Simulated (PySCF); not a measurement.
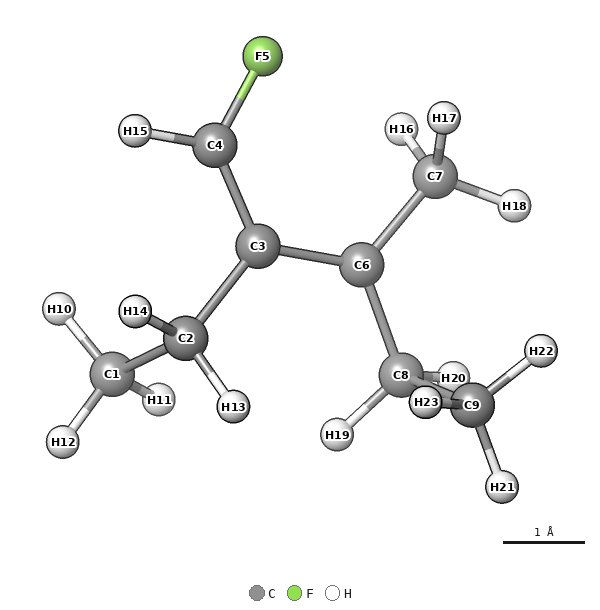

*The structure as given in the input (ball-and-stick view, seen at a tilt; atoms are numbered from 1 in the order of the input).*

Bond lengths as drawn: C–C 1.36 to 1.55 Å, C–F 1.31 Å and C–H 1.08 to 1.10 Å.

# NMR shielding calculation, with input and output: C$_{8}$H$_{14}$F (charge +1)

System: C$_{8}$H$_{14}$F, charge +1.
Method: GIAO WP04/6-31G* NMR shielding, non-relativistic, gas phase (PySCF 2.14.0).

The geometry comes from this level: GFN2-xTB. Figures and captions count atoms from 1; the log counts them from 0 in places.

**Input file**
```
{"job": {"xc": "WP04", "basis": "6-31G*", "kind": "nmr", "pop": true}, "charge": 1, "multiplicity": 1}
C      2.338611     0.762253    -0.959567
C      1.676599     0.331381     0.352810
C      0.616487    -0.714259     0.100208
C      1.057814    -2.003628     0.066315
F      0.304802    -3.035667    -0.210471
C     -0.737540    -0.359835    -0.166314
C     -1.788109    -1.363097    -0.318322
C     -1.148404     1.045003    -0.230886
C     -1.694482     1.419440     1.174489
H      2.842515    -0.078755    -1.428227
H      1.613427     1.159060    -1.665503
H      3.076517     1.533079    -0.759100
H      1.255560     1.197662     0.858676
H      2.439521    -0.088592     1.008385
H      2.093076    -2.276812     0.239198
H     -1.616750    -1.934993    -1.238361
H     -1.771606    -2.115808     0.473225
H     -2.775660    -0.913151    -0.384731
H     -0.336090     1.722753    -0.481555
H     -1.966394     1.171849    -0.942012
H     -1.997648     2.462052     1.148691
H     -2.555497     0.811497     1.435257
H     -0.931500     1.295552     1.937872
```

The first line tells a small driver script what to run in PySCF; the rest is the geometry in Å.

Machine: 1 CPU thread, shared host.

Command:
```bash
OMP_NUM_THREADS=1 python <driver script> task.json out
```

**Log**
```
coarse grid: 18456 points
cycle   1  E = -422.5511376733  dE =  1.106e+00  |g| = 9.012e-01  |ddm| = 4.316e+00
cycle   2  E = -422.2898305829  dE =  2.613e-01  |g| = 1.442e+00  |ddm| = 1.766e+00
cycle   3  E = -422.7163263993  dE = -4.265e-01  |g| = 2.187e-01  |ddm| = 1.188e+00
cycle   4  E = -422.7264365962  dE = -1.011e-02  |g| = 9.802e-02  |ddm| = 2.839e-01
cycle   5  E = -422.7285238285  dE = -2.087e-03  |g| = 4.872e-02  |ddm| = 1.325e-01
cycle   6  E = -422.7291520115  dE = -6.282e-04  |g| = 1.188e-02  |ddm| = 5.705e-02
cycle   7  E = -422.7291850766  dE = -3.307e-05  |g| = 3.874e-03  |ddm| = 1.362e-02
cycle   8  E = -422.7291885694  dE = -3.493e-06  |g| = 5.292e-04  |ddm| = 3.786e-03
final grid: 176480 points
cycle   9  E = -422.6449834244  dE = -1.050e-04  |g| = 1.182e-02  |ddm| = 5.867e-02
cycle  10  E = -422.6449684691  dE =  1.496e-05  |g| = 1.439e-02  |ddm| = 2.277e-02
cycle  11  E = -422.6450198399  dE = -5.137e-05  |g| = 2.488e-03  |ddm| = 1.294e-02
cycle  12  E = -422.6450210392  dE = -1.199e-06  |g| = 6.891e-04  |ddm| = 2.796e-03
cycle  13  E = -422.6450211307  dE = -9.153e-08  |g| = 3.747e-04  |ddm| = 9.713e-04
cycle  14  E = -422.6450211693  dE = -3.866e-08  |g| = 6.790e-05  |ddm| = 4.004e-04
cycle  15  E = -422.6450211702  dE = -8.765e-10  |g| = 3.096e-05  |ddm| = 9.316e-05
```

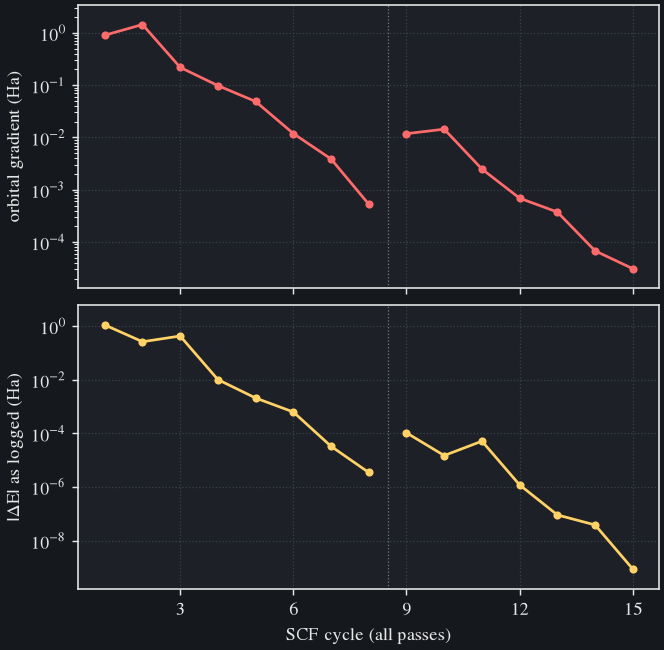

*Convergence of the self-consistent field: orbital gradient and size of the energy change against the SCF cycle. The dotted line marks the change from a coarse to the final integration grid.*

The first 8 cycles use a coarse grid, the final grid takes over at cycle 9, and the field converges after 15 cycles in all.

```
converged SCF energy = -422.6450211702

GIAO shielding tensors (ppm)
atom      isotropic    diamagn.    paramagn.     s11        s22        s33       span
  0 C      166.749     247.839     -81.090    154.188    160.866    185.191     31.003
  1 C      159.623     251.808     -92.185    148.022    159.566    171.281     23.259
  2 C       55.093     256.338    -201.245    -20.731     34.352    151.659    172.390
  3 C        9.431     255.523    -246.092    -70.923     18.842     80.374    151.297
  4 F      173.660     474.793    -301.133     25.866     63.429    431.685    405.819
  5 C      -57.808     252.632    -310.440   -186.640   -140.505    153.722    340.362
  6 C      151.056     255.475    -104.418    128.770    155.841    168.558     39.788
  7 C      140.276     255.374    -115.098    115.123    151.580    154.125     39.001
  8 C      164.556     248.469     -83.913    148.505    158.307    186.855     38.350
  9 H       31.435      30.036       1.398     27.500     30.062     36.743      9.243
 10 H       31.330      31.571      -0.242     27.026     31.511     35.452      8.425
 11 H       30.773      28.428       2.345     26.953     27.818     37.548     10.595
 12 H       29.902      34.297      -4.394     25.845     29.986     33.876      8.032
 13 H       30.011      31.458      -1.447     26.492     28.442     35.098      8.606
 14 H       24.562      28.549      -3.988     21.317     23.731     28.638      7.321
 15 H       29.212      30.330      -1.118     25.349     28.999     33.288      7.939
 16 H       29.214      31.057      -1.843     25.569     29.323     32.751      7.182
 17 H       29.311      30.751      -1.440     25.207     30.784     31.943      6.736
 18 H       29.202      34.858      -5.656     24.963     29.612     33.031      8.068
 19 H       29.073      31.701      -2.628     26.172     28.061     32.987      6.815
 20 H       30.063      28.217       1.846     26.682     27.203     36.303      9.621
 21 H       30.961      29.939       1.021     26.604     30.202     36.075      9.471
 22 H       31.258      31.383      -0.125     26.620     31.244     35.908      9.289
```

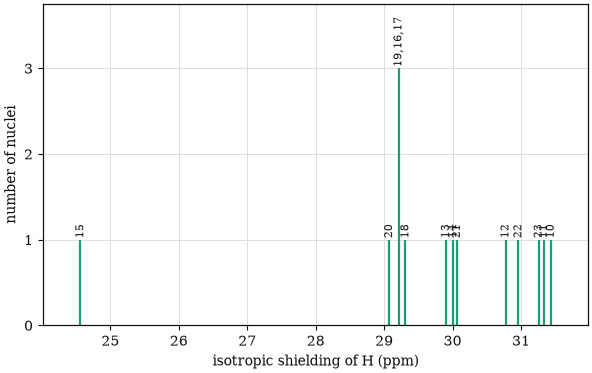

*Isotropic shieldings of the hydrogen nuclei in this fixed geometry, labelled by atom number; shielding grows to the right, so chemical shift grows to the left.*

The least shielded is H15 (24.6 ppm), the most shielded H10 (31.4 ppm).

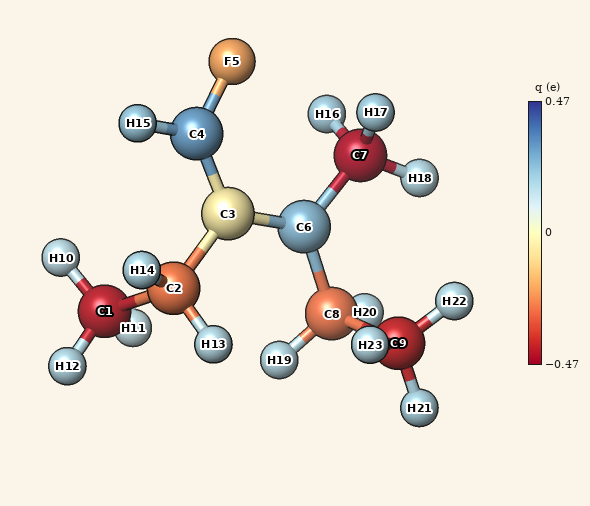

*IAO charges, as the colour of each atom (ball-and-stick view, seen at a tilt; atoms are numbered from 1 in the order of the input).*

By element: C −0.44 to +0.30, F −0.20 and H +0.15 to +0.21 e.

**Results in brief**

- outcome: converged
- total energy: −422.645021 hartree
- HOMO: −14.02 eV
- LUMO: −10.28 eV
- isotropic shielding, C: −57.8 to 166.7 ppm
- isotropic shielding, F: 173.7 ppm
- isotropic shielding, H: 24.6 to 31.4 ppm
- wall time: 22 s
- peak memory: 0.76 GiB

Hardware used: one thread of Arm Neoverse V2. The machine was shared with other jobs.
